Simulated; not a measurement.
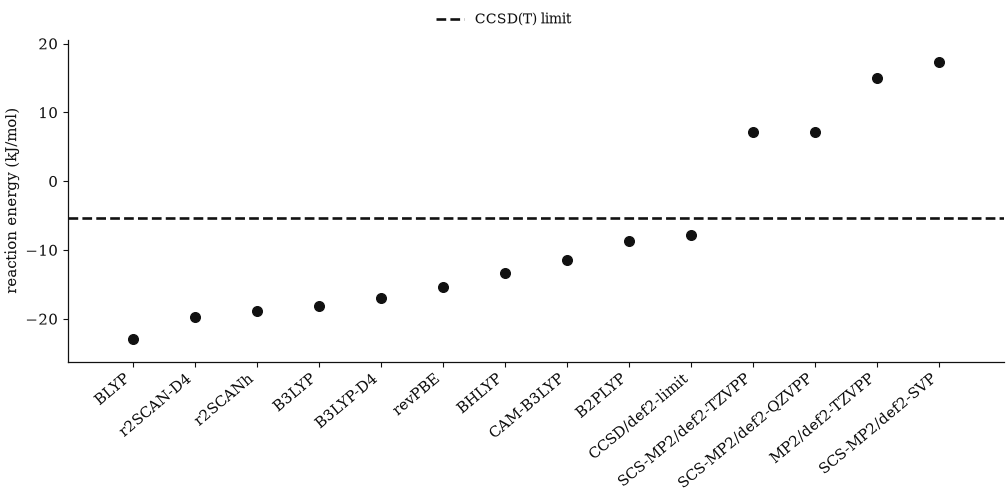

Electronic reaction energy of CH₃Br (CBr) + H ([H]) [doublet] → CH₂Br ([CH2]Br) [doublet] + H₂ ([H][H]) (SMILES in brackets) at several levels (functionals in def2-TZVPP unless a basis is named), isolated molecules at PBE0-D4 triple-zeta geometries, minima by their frequencies, no zero-point or thermal terms. The line is frozen-core CCSD(T) at the basis limit (MP2 extrapolated from triple and quadruple zeta, plus CCSD(T) less MP2 in a smaller set). B2PLYP holds a correlation term that converges slowly with the basis, so part of the distance to the limit is basis error. No dispersion term is added to BLYP, r2SCANh, B3LYP, revPBE, BHLYP, CAM-B3LYP and B2PLYP. The distance of SCS-MP2/def2-TZVPP, SCS-MP2/def2-QZVPP, MP2/def2-TZVPP and SCS-MP2/def2-SVP to the limit includes basis error.

> What range do the values span, the line included?

From −23.0 kJ/mol (BLYP) to 17.3 kJ/mol (SCS-MP2/def2-SVP).

> Give the values.

| level | kJ/mol | less CCSD(T) limit |
| --- | --- | --- |
| BLYP | −23.0 | −17.7 |
| r2SCAN-D4 | −19.8 | −14.5 |
| r2SCANh | −18.9 | −13.6 |
| B3LYP | −18.2 | −12.9 |
| B3LYP-D4 | −17.0 | −11.7 |
| revPBE | −15.3 | −10.0 |
| BHLYP | −13.4 | −8.1 |
| CAM-B3LYP | −11.5 | −6.2 |
| B2PLYP | −8.6 | −3.3 |
| CCSD/def2-limit | −7.8 | −2.5 |
| SCS-MP2/def2-TZVPP | 7.1 | 12.4 |
| SCS-MP2/def2-QZVPP | 7.2 | 12.5 |
| MP2/def2-TZVPP | 15.0 | 20.3 |
| SCS-MP2/def2-SVP | 17.3 | 22.6 |
| CCSD(T) limit | −5.3 | 0.0 |

Known limits of this run: no scalar relativity up to krypton; outer-core shells are correlated without core-valence functions, which makes the correlated values less sure.
